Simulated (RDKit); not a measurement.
Run report: SiHCl3, geometry relaxation

System: SiHCl3.
Method: MMFF94 (RDKit 2026.09.1).

The geometry comes from this level: PBE0-D4/def2-TZVP.

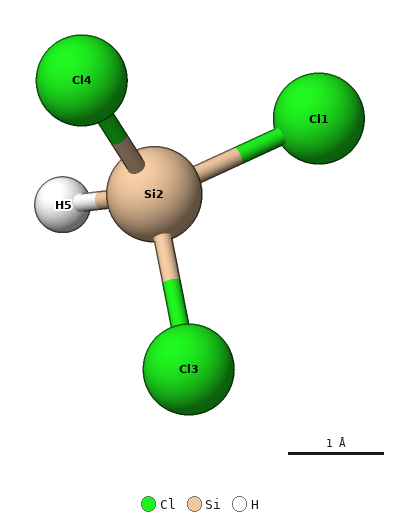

Figure 1. The input geometry (ball-and-stick view, seen at a tilt; atoms are numbered from 1 in the order of the input).

Key numbers

- outcome: converged
- total energy: 0.001547 hartree
- hardware: 1 thread of Arm Neoverse V1, 24 GiB of memory available, shared host
- peak memory: 0.073 GiB

Input (ff.py)
```python
import json
import numpy as np
from rdkit import Chem
from rdkit.Chem import AllChem

m = Chem.MolFromMolFile("mol.sdf", removeHs=False)
symbols = [a.GetSymbol() for a in m.GetAtoms()]
start = m.GetConformer().GetPositions().copy()

props = AllChem.MMFFGetMoleculeProperties(m, mmffVariant="MMFF94")
ff = AllChem.MMFFGetMoleculeForceField(m, props)
e0 = ff.CalcEnergy()
print(f"start   E = {e0:.5f} kcal/mol")
path, flag, n = [], 1, 0
while flag and n < 2000:
    flag = ff.Minimize(maxIts=50, forceTol=0.0001)
    n += 50
    path.append((n, ff.CalcEnergy(), m.GetConformer().GetPositions().tolist()))
    print(f"{n:5d}   E = {path[-1][1]:.5f} kcal/mol")
print("converged" if flag == 0 else "iteration limit reached")
final = m.GetConformer().GetPositions()
for a, p in zip(symbols, final):
    print(f"{a:<2} {p[0]:11.5f} {p[1]:11.5f} {p[2]:11.5f}")
print(f"energy gained {e0 - path[-1][1]:.4f} kcal/mol")
json.dump(dict(symbols=symbols, start=start.tolist(), start_energy=e0, energy=path[-1][1], final=final.tolist(), path=path, success=flag == 0), open("results.json", "w"))
```

File mol.sdf
```

     RDKit          3D

  5  4  0  0  0  0  0  0  0  0999 V2000
    1.6909   -0.5714    0.8919 Cl  0  0  0  0  0  0  0  0  0  0  0  0
   -0.0813   -0.0127    0.0754 Si  0  0  0  0  0  4  0  0  0  0  0  0
    0.0177    1.9337   -0.4913 Cl  0  0  0  0  0  0  0  0  0  0  0  0
   -0.4760   -1.1705   -1.5442 Cl  0  0  0  0  0  0  0  0  0  0  0  0
   -1.1513   -0.1791    1.0682 H   0  0  0  0  0  0  0  0  0  0  0  0
  2  1  1  0
  3  2  1  0
  4  2  1  0
  5  2  1  0
M  END
$$$$
```

Launch command:
```bash
python ff.py
```

Log
```
start   E = 1.41755 kcal/mol
   50   E = 0.97098 kcal/mol
converged
Cl     1.70234    -0.56079     0.85518
Si    -0.11300    -0.01758     0.10484
Cl     0.04687     1.91782    -0.51335
Cl    -0.44162    -1.15354    -1.55502
H     -1.19459    -0.18591     1.10835
energy gained 0.4466 kcal/mol
```

Cost: the RDKit run behind this (5 atoms in its input) needed 0.2 s of wall time on one thread of Arm Neoverse V1. The machine was shared with other jobs, which can slow a run.
